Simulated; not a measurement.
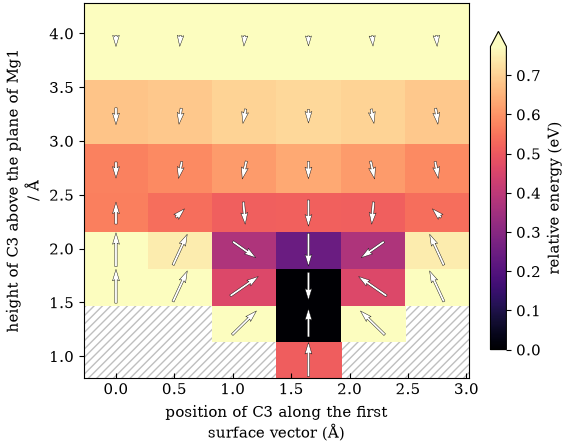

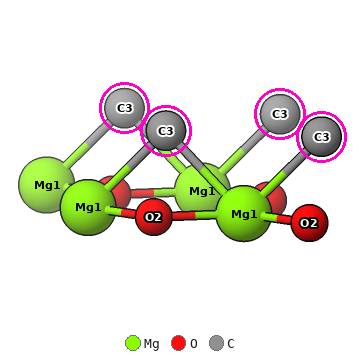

Energy landscape of C on a two-dimensional sheet of MgO of the honeycomb type (2 atoms of substrate and one adsorbate in a 1 × 1 cell). C is moved along a line over the surface and along the normal, above a rigid substrate. The first coordinate is: position of C3 along the first surface vector, from above Mg1; the second: height of C3 above the plane of Mg1. Grid: 6 × 8 points; 27 points were computed and 13 follow by symmetry. At 8 points there is no value (left out of the scan, as a rule where atoms come close). Points are written as (first, second). Energies: eV, counted from the lowest grid point. Energies and slopes of some neighbouring points disagree (a jump in structure or state, or too coarse a mesh). Level of theory: DFT PBE+D3(BJ), scalar-relativistic, plane waves, PAW. Settings: cutoff 420 eV, k-mesh 9×9×1, gaussian smearing 0.05 eV, spin-polarised.

The picture shows one coloured cell a grid point, arrows along the force (downhill), their lengths compressed, one colour for all values above the top of the scale, hatched blanks where no value was computed. The second picture is the structure at the lowest point; rings mark the moved atoms.

Question: Summarise what can be read from the map.

Answer: The lowest grid point is at (1.65 Å, 1.65 Å) [nearest 1 O at 1.90 Å]. The highest grid point, (0.00 Å, 1.65 Å) [nearest 1 Mg at 1.65 Å], lies 3.11 eV above the lowest.

The whole map (27 points run) took 5.3 min on 1 thread of Intel(R) Xeon(R) 6975P-C (Granite Rapids), on a shared host.

PAW datasets: the set soft_1.
